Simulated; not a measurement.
# Mo2N: the cost of one run

Method: DFT PBE+D3(BJ), scalar-relativistic, plane waves, PAW.

3 further runs of the same task are left out: 1 that didn't finish, 2 set aside as unsound or not needed.

## (1) The structure to begin with

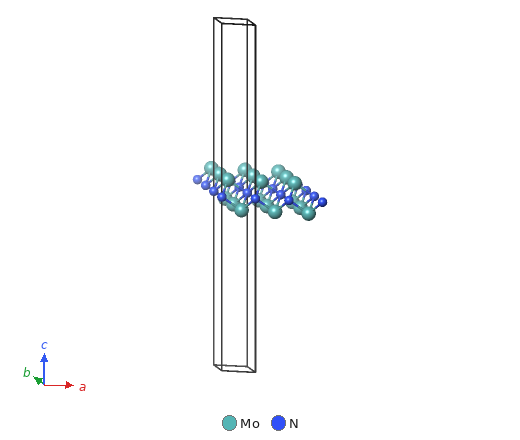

The starting structure, seen slightly off an axis (molybdenum teal, nitrogen blue). 3×3×1 cells are drawn. Atoms on the faces are drawn again on the opposite ones.

As a file:

```xyz
3
Lattice="2.9763 0.0000 0.0000 -1.4882 2.5776 0.0000 0.0000 0.0000 30.0000" Properties=species:S:1:pos:R:3 pbc="T T T"
Mo    0.0000    1.7184   16.2002
Mo    1.4882    0.8592   13.7998
N     0.0000    0.0000   15.0000
```

## (6) Setting up the map

Atoms count from 1 in the order of the input.

The upper layer of a bilayer is slid over the lower one; relaxed at each slide: nothing; the origin of the map has Mo5 above Mo1; the distance between the facing planes is held at 4.20 Å.

The axes are (1) slide of the upper layer along the first cell vector, from Mo5 above Mo1: 6 values from 0.000 to 0.833, periodic; (2) slide of the upper layer along the second cell vector, from Mo5 above Mo1: 6 values from 0.000 to 0.833, periodic.

Nothing else is relaxed. Points are written as (first, second).

The two vectors of the plane (Å): (2.772, 0.000, 0.000); (-1.386, 2.400, 0.000).

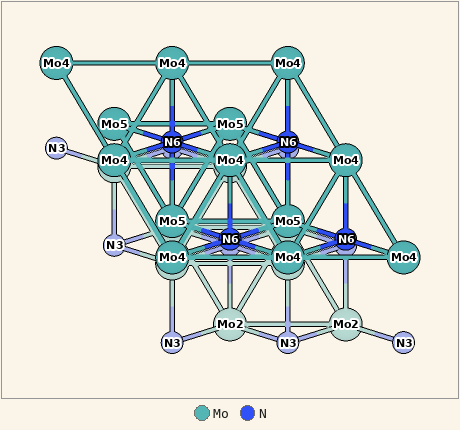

The geometry at (0/6, 0/6) of the map's two axes.

(The set-up runs are not shown.)

## (7) Point (0/6, 0/6) of the map's two axes

Contents of input.yaml:

```yaml
crystal:
  lattice:
    - [2.7716718096, 0.0, 0.0]
    - [-1.3858359048, 2.4003381981, 0.0]
    - [0.0, 0.0, 23.141747212]
  atoms:
    - { symbol: Mo, position: [0.3333333333, 0.6666666667, 0.3163492168] }
    - { symbol: Mo, position: [0.6666666667, 0.3333333333, 0.1944537704] }
    - { symbol: "N", position: [0.0, 0.0, 0.2554014936] }
    - { symbol: Mo, position: [0.0, 1.0, 0.6197348489] }
    - { symbol: Mo, position: [0.3333333333, 0.6666666667, 0.4978394026] }
    - { symbol: "N", position: [-0.3333333333, 0.3333333333, 0.5587871257] }
basis:
  ecutwfc: 420
kpoints:
  mp_grid: { grid: [12, 12, 1] }
hamiltonian:
  xc: pbe
  pseudopotentials: { kind: paw, paw: { folder: soft_1 } }
  dispersion: d3bj
scf:
  occupations: { method: gaussian, width: 0.1 }
output:
  forces: true
  eigenvalues: true
efield:
  axis: 3
  dipole_correction: true
  ramp_width: 0.04
```

Run with:

```
> dft run input.yaml --threads 2 --pin off --max-ram 6144MiB --backend cpu --events-out ev --progress --plain --runs-dir out
```

What time and memory should one allow on 2 threads of Intel Xeon 6975P-C (Granite Rapids), shared host?

About 3.7 s, with a peak of 0.42 GiB.
